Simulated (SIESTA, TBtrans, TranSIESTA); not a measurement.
# 1,2-ethanediamine between two Cu chains: electron transport, part 3 of 6

How does 1,2-ethanediamine between two Cu chains carry current as the voltage rises? The current runs along the third cell vector; the first and last atoms are layers of the leads.

SIESTA 5.4.2, TranSIESTA 5.4.2 and TBtrans 5.4.2; LDA, numerical atomic orbitals (DZP), PseudoDojo norm-conserving files converted to PSML; Green functions with half-infinite leads (the session's first sound run).

So far, transmission at the Fermi level: step 4 (T(E) at 0 V) 0.0169. Also open channels of the lead: step 4 1.000.

### 5. Self-consistent junction under bias, bias 0.25 V

This step: LDA, numerical atomic orbitals (DZP), PseudoDojo norm-conserving files converted to PSML; open system by non-equilibrium Green functions (TranSIESTA 5.4.2).

The lower lead's level is set to +0.125 eV and the upper one's to -0.125 eV. The run starts from the density of the voltage before, since a large jump in bias often fails to converge.

DEV.fdf reads:

```
SystemLabel DEV
NumberOfAtoms 24
NumberOfSpecies 4
%block ChemicalSpeciesLabel
  1 29 Cu
  2 7 N
  3 1 H
  4 6 C
%endblock ChemicalSpeciesLabel
LatticeConstant 1.0 Ang
%block LatticeVectors
  9.047603 0.000000 0.000000
  0.000000 9.000000 0.000000
  0.000000 0.000000 32.553994
%endblock LatticeVectors
AtomicCoordinatesFormat Ang
%block AtomicCoordinatesAndAtomicSpecies
  4.523802 4.500000 1.150000 1
  4.523802 4.500000 3.450000 1
  4.523802 4.500000 5.750000 1
  4.523802 4.500000 8.050000 1
  4.523802 4.500000 10.350000 1
  4.523802 4.500000 12.650000 1
  3.857497 4.500000 14.503898 2
  3.250004 5.313600 14.599760 3
  3.250012 3.686393 14.599765 3
  5.488308 5.381605 15.463606 3
  5.488312 3.618414 15.463616 3
  4.847592 4.500009 15.578552 4
  4.200017 4.500018 16.975442 4
  3.559313 5.381623 17.090381 3
  3.559286 3.618433 17.090383 3
  5.797594 3.686398 17.954230 3
  5.797603 5.313607 17.954242 3
  5.190110 4.500005 18.050097 2
  4.523802 4.500000 19.903994 1
  4.523802 4.500000 22.203994 1
  4.523802 4.500000 24.503994 1
  4.523802 4.500000 26.803994 1
  4.523802 4.500000 29.103994 1
  4.523802 4.500000 31.403994 1
%endblock AtomicCoordinatesAndAtomicSpecies
XC.Functional LDA
XC.Authors PW92
PAO.BasisSize DZP
PAO.EnergyShift 0.01 Ry
PAO.SplitNorm 0.15
Mesh.Cutoff 300 Ry
ElectronicTemperature 300 K
Spin non-polarized
MaxSCFIterations 120
SCF.MustConverge true
SCF.DM.Tolerance 0.002
SCF.H.Tolerance 0.03 eV
TS.SCF.DM.Tolerance 0.0001
TS.SCF.H.Tolerance 3.675e-04 Ry
SCF.Mixer.Method Pulay
SCF.Mixer.Weight 0.1
SCF.Mixer.History 4
WriteMullikenPop 1
%block kgrid.MonkhorstPack
  1 0 0 0.0
  0 1 0 0.0
  0 0 5 0.0
%endblock kgrid.MonkhorstPack
%block TS.Elecs
  Left
  Right
%endblock TS.Elecs
%block TS.Elec.Left
  HS ELEC.TSHS
  chemical-potential Left
  semi-inf-direction -A3
  electrode-position 1
  bulk true
  Eta 0.0001 eV
  Out-of-core true
  tbt.Out-of-core false
%endblock TS.Elec.Left
%block TS.Elec.Right
  HS ELEC.TSHS
  chemical-potential Right
  semi-inf-direction +A3
  electrode-position end -1
  bulk true
  Eta 0.0001 eV
  Out-of-core true
  tbt.Out-of-core false
%endblock TS.Elec.Right
%block TS.ChemPots
  Left
  Right
%endblock TS.ChemPots
%block TS.ChemPot.Left
  mu V/2
  contour.eq
    begin
      C-Left
      T-Left
    end
%endblock TS.ChemPot.Left
%block TS.Contour.C-Left
  part circle
  from -130.0 eV + V/2 to -10 kT + V/2
  points 40
  method g-legendre
%endblock TS.Contour.C-Left
%block TS.Contour.T-Left
  part tail
  from prev to inf
  points 10
  method g-fermi
%endblock TS.Contour.T-Left
%block TS.ChemPot.Right
  mu -V/2
  contour.eq
    begin
      C-Right
      T-Right
    end
%endblock TS.ChemPot.Right
%block TS.Contour.C-Right
  part circle
  from -130.0 eV - V/2 to -10 kT - V/2
  points 40
  method g-legendre
%endblock TS.Contour.C-Right
%block TS.Contour.T-Right
  part tail
  from prev to inf
  points 10
  method g-fermi
%endblock TS.Contour.T-Right
TS.Elecs.Neglect.Principal true
TS.Contours.Eq.Pole 2.5 eV
%block TS.Contours.nEq
  neq
%endblock TS.Contours.nEq
%block TS.Contour.nEq.neq
  part line
  from -|V|/2 - 5 kT to |V|/2 + 5 kT
  delta 0.02 eV
  method mid-rule
%endblock TS.Contour.nEq.neq
SaveElectrostaticPotential true
DM.UseSaveDM true
SolutionMethod transiesta
TS.Voltage 0.25 eV
TS.SCF.dQ.Converge false
TS.Contours.nEq.Eta 0.005 eV
```

Run with:

```console
$ OMP_NUM_THREADS=1 mpirun -n 4 siesta DEV.fdf > main.scf0.25.out
```

The log of the run:

```text
[set-up: chosen lines alone; mixer, timer, moment and ruler lines and repeats of a warning are left out throughout]
                           *  WELCOME TO SIESTA  *
reinit: Reading from file DEV.fdf
reinit: System Label: DEV
Semicore shell(s) with  8 electrons included in the valence for Cu
# WARNING: This information might be incomplete!
siesta: System type = chain
initatomlists: Number of atoms, orbitals, and projectors:     24   320   288
redata: Spin configuration                          = none
redata: Mesh Cutoff                                 =   300.0000 Ry
redata: Max. number of SCF Iter                     =      120
Total number of electrons:   254.000000
siesta: k-grid: Number of k-points = 3
ts: Voltage                                         =    0.2500 Volts
ts: Electronic temperature                          =  300.000000 K
ts: Solution method                                 =    BTD
ts:           >> Electrodes <<
ts: >> Left
ts:   Semi-infinite direction for electrode         = negative wrt. E3
ts:   Chemical shift                                =    0.125000 eV
ts:   Electronic temperature                        =  300.000000 K
ts:   Bulk H, S in electrode region                 =    T
ts: >> Right
ts:   Semi-infinite direction for electrode         = positive wrt. E3
ts:   Chemical shift                                =   -0.125000 eV
ts:   Electronic temperature                        =  300.000000 K
ts:   Bulk H, S in electrode region                 =    T
ts:            >> Residual contour <<
ts:    Number of poles                              =   16
ts:    Number of poles                              =   16
ts:          >> Equilibrium contour <<
ts:         >> non-Equilibrium contour <<
 Left principal cell is perfect!
 Right principal cell is perfect!
Attempting to read DM, EDM from TSDE file... Succeeded...
                     *  WELCOME TO TRANSIESTA  *
InitMesh: MESH = 96 x 96 x 360 = 3317760
InitMesh: Mesh cutoff (required, used) =   300.000   311.155 Ry
[...]
transiesta: Charge distribution, target =    254.00000
Total charge                  [Q]  :    254.03184
Device                        [D]  :    101.49330
Left                          [E1] :    75.63244
Left                 / device [C1] :     0.41917
Right                         [E2] :    75.63246
Right                / device [C2] :     0.41918
Other                         [O]  :      0.43529
Excess charge                [dQ]  :  3.18367E-02
ts-q:         D        E1        C1        E2        C2         dQ
ts-q:   101.423    75.632     0.431    75.632     0.410 -0.358E-01
[...]
iscf     Eharris(eV)        E_KS(eV)     FreeEng(eV)     dDmax    Ef(eV) dHmax(eV)
ts-scf:    1   -74501.299503   -74502.117072   -74502.117072  0.044539 -4.338962  3.203613
ts-q:   101.550    75.632     0.413    75.632     0.435  0.979E-01
ts-scf:    2   -74503.105051   -74502.913070   -74502.913070  0.075855 -4.338962  2.779000
ts-q:   101.551    75.632     0.420    75.632     0.420  0.915E-01
ts-scf:    3   -74502.767788   -74502.901377   -74502.901377  0.034670 -4.338962  1.057199
ts-q:   101.548    75.632     0.420    75.632     0.420  0.887E-01
ts-scf:    4   -74502.869249   -74502.886268   -74502.886268  0.005601 -4.338962  1.027331
ts-q:   101.506    75.632     0.420    75.632     0.418  0.440E-01
ts-scf:    5   -74502.390169   -74502.658738   -74502.658738  0.009068 -4.338962  0.309788
ts-q:   101.501    75.632     0.419    75.632     0.419  0.393E-01
ts-scf:    6   -74502.660685   -74502.661844   -74502.661844  0.004154 -4.338962  0.099012
ts-q:   101.492    75.632     0.419    75.632     0.419  0.301E-01
ts-scf:    7   -74502.567022   -74502.618197   -74502.618197  0.001595 -4.338962  0.035805
ts-q:   101.494    75.632     0.419    75.632     0.419  0.324E-01
ts-scf:    8   -74502.643627   -74502.630001   -74502.630001  0.001222 -4.338962  0.016389
ts-q:   101.493    75.632     0.419    75.632     0.419  0.317E-01
ts-scf:    9   -74502.625029   -74502.627773   -74502.627773  0.001192 -4.338962  0.003487
ts-q:   101.493    75.632     0.419    75.632     0.419  0.317E-01
ts-scf:   10   -74502.630937   -74502.629369   -74502.629369  0.001350 -4.338962  0.002301
ts-q:   101.493    75.632     0.419    75.632     0.419  0.317E-01
ts-scf:   11   -74502.629145   -74502.629257   -74502.629257  0.000931 -4.338962  0.001485
ts-q:   101.493    75.632     0.419    75.632     0.419  0.317E-01
ts-scf:   12   -74502.628700   -74502.628993   -74502.628993  0.000364 -4.338962  0.001037
ts-q:   101.493    75.632     0.419    75.632     0.419  0.317E-01
ts-scf:   13   -74502.628721   -74502.628854   -74502.628854  0.000043 -4.338962  0.000729
SCF Convergence by DM+H criterion
max |DM_out - DM_in|         :     0.0000430224
max |H_out - H_in|      (eV) :     0.0007294124
     Q(TS) - Q(dev)          :     0.0316755525
SCF cycle converged after 13 iterations
[...]
siesta: E_KS(eV) =           -62824.9653
[...]
Max    1.098612    constrained
[...]
Max    1.098612    constrained
[...]
transiesta: Charge distribution, target =    254.00000
Total charge                  [Q]  :    254.03168
Device                        [D]  :    101.49312
Left                          [E1] :    75.63244
Left                 / device [C1] :     0.41939
Right                         [E2] :    75.63246
Right                / device [C2] :     0.41897
Other                         [O]  :      0.43529
Excess charge                [dQ]  :  3.16756E-02
[...]
siesta: Final energy (eV):
siesta:  Band Struct. =   -9018.768972
siesta:       Kinetic =   29275.038669
siesta:       Hartree =   54094.220755
siesta:         Edftu =       0.000000
siesta:       Eso     =       0.000000
siesta:    Ext. field =       0.000000
siesta:         Exch. =   -7293.030007
siesta:         Corr. =    -581.462698
siesta:     Bulk bias =       0.000000
siesta:   Exch.-corr. =   -7874.492705
siesta:  Ion-electron = -138253.896409
siesta:       Ion-ion =     -65.835575
siesta:       Ekinion =       0.000000
siesta: D3 dispersion =       0.000000
siesta:         Total =  -62824.965265
ts:         E-dN  =       0.528703
ts:     Band Stru =   -3302.483620
ts:       Kinetic =   10244.527845
ts:      Ion-elec = -130901.049174
ts:         Total =  -74502.628854
siesta:         Fermi =      -4.338962
siesta: Atomic forces (eV/Ang):
siesta:      1   -0.019490   -0.000000   -0.021319
siesta:      2   -0.020655   -0.000000   -0.112376
siesta:      3    0.017572    0.000000    0.278068
siesta:      4    0.073762    0.000000    0.368948
siesta:      5   -0.048393    0.000000   -0.431649
siesta:      6   -0.269867   -0.000001   -0.765962
siesta:      7    1.098612   -0.000034   -0.536014
siesta:      8   -0.523593    0.780078   -0.107962
siesta:      9   -0.523548   -0.780037   -0.107958
siesta:     10    0.526894    0.674345   -0.162204
siesta:     11    0.526882   -0.674338   -0.162184
siesta:     12   -1.082581   -0.000009    0.665150
siesta:     13    1.061500   -0.000007   -0.678906
siesta:     14   -0.524790    0.671286    0.157768
siesta:     15   -0.524800   -0.671285    0.157763
siesta:     16    0.523690   -0.771510    0.095226
siesta:     17    0.523694    0.771491    0.095235
siesta:     18   -1.092156    0.000017    0.607630
siesta:     19    0.275346    0.000002    0.726059
siesta:     20    0.055024    0.000000    0.416722
siesta:     21   -0.076170   -0.000001   -0.277904
siesta:     22   -0.017406   -0.000000   -0.262943
siesta:     23    0.020972    0.000000    0.125428
siesta:     24    0.019455    0.000000   -0.155911
siesta: ----------------------------------------
siesta:    Tot   -0.000046    0.000001   -0.089293
[...]
WARNING: BASIS_ENTHALPY and BASIS_HARRIS_ENTHALPY files are deprecated. They will be removed in future releases.
[...]
Mulliken Atomic Populations:
Atom #   charge [q] valence [e]  Species
     1    -0.003989   19.003989  Cu
     2    -0.010193   19.010193  Cu
     3    -0.019385   19.019385  Cu
     4    -0.026213   19.026213  Cu
     5    -0.122297   19.122297  Cu
     6    -0.029575   19.029575  Cu
     7     0.312232    4.687768  N
     8    -0.086617    1.086617  H
     9    -0.086616    1.086616  H
    10    -0.151154    1.151154  H
    11    -0.151154    1.151154  H
    12     0.348669    3.651331  C
    13     0.348638    3.651362  C
    14    -0.151070    1.151070  H
    15    -0.151071    1.151071  H
    16    -0.085092    1.085092  H
    17    -0.085092    1.085092  H
    18     0.311536    4.688464  N
    19    -0.016116   19.016116  Cu
    20    -0.117526   19.117526  Cu
    21    -0.026059   19.026059  Cu
    22    -0.019347   19.019347  Cu
    23    -0.010178   19.010178  Cu
    24    -0.004005   19.004005  Cu
--------------------
 Total    -0.031676
[...]
dhscf: Vacuum level (max, mean) =    0.217612   -0.585802 eV
[...]
Job completed
Job completed
```

Run time: 23 s. Hardware: 4 MPI ranks of Intel Xeon Platinum 8375C at 2.90GHz (Ice Lake), shared host; peak memory 1.1 GiB.

This step gave:

| Property | Result |
| --- | --- |
| excess charge of the open region | 0.0317 e |

Electrostatic, mean over the points within 1.5 Å of the atoms' projections. Potential energy less that at 0 V, bias 0.25 V against z:

```
z (Å)  potential energy less that at 0 V, bias 0.25 V (eV)
    0                                                0.125
    2                                                0.122
    4                                                0.119
    6                                                0.116
    8                                                0.117
   10                                                0.112
   12                                                0.106
   14                                               0.0615
   16                                              0.00891
   18                                              -0.0444
   20                                              -0.0956
   22                                               -0.111
   24                                               -0.117
   26                                               -0.116
   28                                               -0.118
   30                                               -0.121
   32                                               -0.125
```

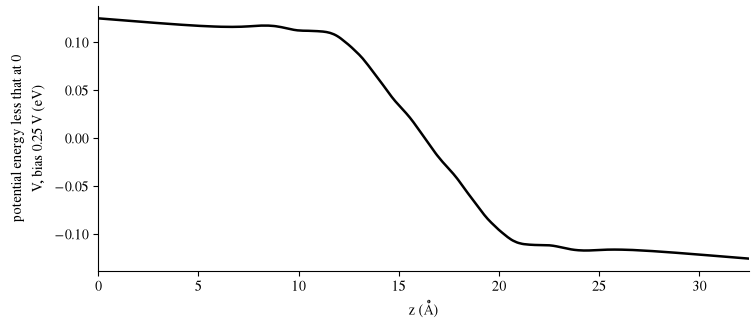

Potential energy less that at 0 V, bias 0.25 V, plotted against z.

The open region is not held to a fixed charge; it ends 0.032 electron over neutrality, which can shift levels.

### 6. Transmission and current under bias, bias 0.25 V

This step: LDA, numerical atomic orbitals (DZP), PseudoDojo norm-conserving files converted to PSML; open system by non-equilibrium Green functions (TBtrans 5.4.2).

The transmission is formed anew from the Hamiltonian under bias, and the current is its integral weighted by the difference of the leads' Fermi functions.

TBT.fdf reads:

```
TS.Voltage 0.25 eV
%block TBT.k
  1 0 0 0.0
  0 1 0 0.0
  0 0 1 0.0
%endblock TBT.k
%block TBT.Contour.line
  from -2.0125 eV to 2.0125 eV
  delta 0.025 eV
  method mid-rule
%endblock TBT.Contour.line
TBT.T.Bulk true
TBT.DOS.Gf true
TBT.T.Eig 3
TBT.Elecs.Eta 0.0001 eV
TBT.DOS.A true
TBT.Current.Orb true
%include DEV.fdf
```

Run with:

```console
$ OMP_NUM_THREADS=1 mpirun -n 4 tbtrans TBT.fdf > main.tbt0.25.out
```

The log of the run:

```text
[set-up: chosen lines alone; mixer, timer, moment and ruler lines and repeats of a warning are left out throughout]
                           *  WELCOME TO TBtrans  *
reinit: Reading from file TBT.fdf
reinit: System Label: DEV
tbt: Number of transport k-points = 1
tbt: Electronic temperature (reference)             =  300.0000 K
tbt: Voltage                                        =    0.2500 Volts
tbt:           >> Electrodes <<
tbt: >> Left
tbt:   Chemical shift                               =    0.125000 eV
tbt:   Electronic temperature                       =  300.000000 K
tbt:   Electrode self-energy imaginary Eta          =  0.1000E-03 eV
tbt: >> Right
tbt:   Chemical shift                               =   -0.125000 eV
tbt:   Electronic temperature                       =  300.000000 K
tbt:   Electrode self-energy imaginary Eta          =  0.1000E-03 eV
ts:              >> TBtrans contour <<
 Left principal cell is perfect!
 Right principal cell is perfect!
Region (16): [A]-device
  [ 5 -- 20 ]
  [ 1 -- 4 ]
  [ 5 -- 6 ]
  [ 21 -- 24 ]
  [ 19 -- 20 ]
Region (4): [TRI] device region
tbt: [memory] sum of electrode and sparse: 1.521 MB
tbt: Estimated file size of DEV.TBT.nc: 11.586 MB
[...]
Currents (ensure entire Fermi function window):
Left -> Right, V [V] / I [A]: 0.250000     V / 0.149074E-06 A
Left -> Right, V [V] / P [W]: 0.250000     V / -.194159E-07 W
```

It took 4.3 s on 4 MPI ranks; peak memory 0.22 GiB.

This step gave:

```
transmission at the Fermi level : 0.01429
current                         : 2.98e-7 A, both spins
```

One spin; bias 0.25 V. Transmission against energy, zero at the mean Fermi level:

| energy (eV) | transmission |
| --- | --- |
| -2.0000 | 0.00306 |
| -1.7500 | 0.0477 |
| -1.6500 | 0.125 |
| -1.5000 | 0.00233 |
| -1.2500 | 0.0241 |
| -1.1750 | 0.0285 |
| -1.0000 | 0.0220 |
| -0.7500 | 0.0182 |
| -0.5000 | 0.0180 |
| -0.2500 | 0.0185 |
| 0.0000 | 0.0143 |
| 0.2500 | 0.0126 |
| 0.5000 | 0.0111 |
| 0.7500 | 0.0106 |
| 1.0000 | 0.0108 |
| 1.2500 | 0.0118 |
| 1.5000 | 0.0140 |
| 1.7500 | 0.0183 |
| 2.0000 | 0.0277 |

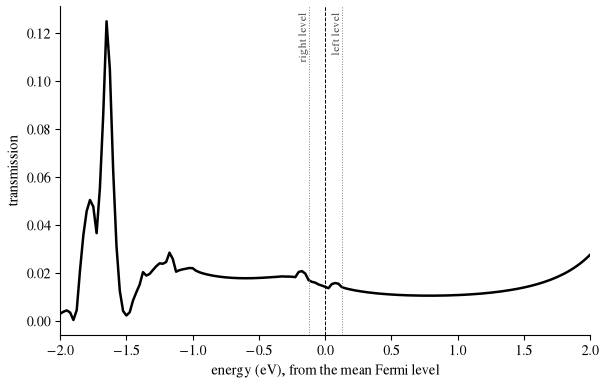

Transmission against energy.

The current is 0.298 μA for both spins, so I/V is 0.0154 G0. TBtrans prints one spin, half of that. By hand: Landauer's sum over the window from -0.125 to 0.125 eV: T at five even points is 0.0171, 0.0157, 0.0143, 0.0156, 0.0142, Simpson's rule gives a mean of 0.0154, and I ≈ 77.48 µS × 0.0154 × 0.25 V = 0.299 μA, with sharp Fermi edges.

### 7. The open system under bias, bias 0.5 V

This step: LDA, numerical atomic orbitals (DZP), PseudoDojo norm-conserving files converted to PSML; open system by non-equilibrium Green functions (TranSIESTA 5.4.2).

The bias moves on to 0.5 V from the last converged density.

Edit DEV.fdf of step 5 so:

```diff
@@ -147,3 +147,3 @@
 SolutionMethod transiesta
-TS.Voltage 0.25 eV
+TS.Voltage 0.5 eV
 TS.SCF.dQ.Converge false
```

Run with:

```console
$ OMP_NUM_THREADS=1 mpirun -n 4 siesta DEV.fdf > main.scf0.5.out
```

The log of the run:

```text
[...]
initatomlists: Number of atoms, orbitals, and projectors:     24   320   288
siesta: k-grid: Number of k-points = 3
ts: Voltage                                         =    0.5000 Volts
Attempting to read DM, EDM from TSDE file... Succeeded...
InitMesh: MESH = 96 x 96 x 360 = 3317760
[...]
iscf     Eharris(eV)        E_KS(eV)     FreeEng(eV)     dDmax    Ef(eV) dHmax(eV)
[...]
ts-scf:    8   -74502.637385   -74502.623076   -74502.623076  0.000679 -4.338962  0.016828
ts-q:   101.493    75.632     0.420    75.632     0.419  0.320E-01
[...]
ts-q:   101.493    75.632     0.420    75.632     0.419  0.319E-01
ts-scf:   11   -74502.622469   -74502.622584   -74502.622584  0.000079 -4.338962  0.001497
[...]
SCF Convergence by DM+H criterion
max |DM_out - DM_in|         :     0.0000790427
max |H_out - H_in|      (eV) :     0.0014972598
     Q(TS) - Q(dev)          :     0.0319026987
SCF cycle converged after 11 iterations
Total charge                  [Q]  :    254.03190
Excess charge                [dQ]  :  3.19027E-02
siesta:         Total =  -62824.958994
siesta:         Fermi =      -4.338962
dhscf: Vacuum level (max, mean) =    0.342612   -0.585159 eV
Job completed
```

Run time: 27 s. Hardware: 4 MPI ranks; peak memory 1.2 GiB.

Electrostatic, mean over the points within 1.5 Å of the atoms' projections. Potential energy less that at 0 V, bias 0.5 V against z:

| z (Å) | potential energy less that at 0 V, bias 0.5 V (eV) |
| --- | --- |
| 0.0 | 0.250 |
| 2.5 | 0.242 |
| 5.0 | 0.234 |
| 7.5 | 0.233 |
| 10.0 | 0.225 |
| 12.5 | 0.195 |
| 15.0 | 0.0703 |
| 17.5 | -0.0626 |
| 20.0 | -0.191 |
| 22.5 | -0.224 |
| 25.0 | -0.233 |
| 27.5 | -0.235 |
| 30.0 | -0.243 |

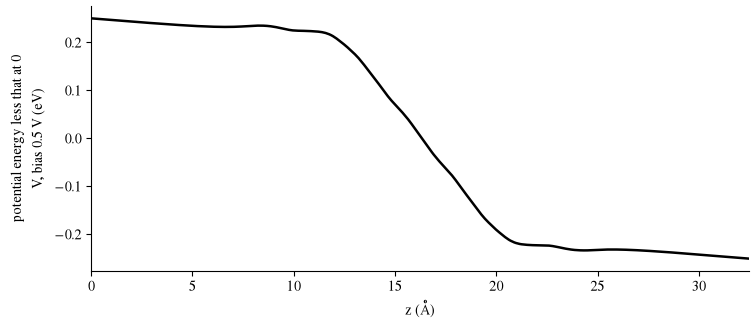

Potential energy less that at 0 V, bias 0.5 V, plotted against z.

The open region is not held to a fixed charge; it ends 0.032 electron over neutrality, which can shift levels.

[end of part 3 of 6]

[Logs are printed without paths, hosts, clocks, repeated set-up lines and the standing remarks that a program may print on its own settings, such as how far it seeks lower states.]

[Hosts, paths, dates, database ids (printed as entryN), source tags and the programs' standing remarks are cut or masked in the printed files.]

[The hand estimate by Mott's formula is printed only where it lies within 25 % of the full integral.]
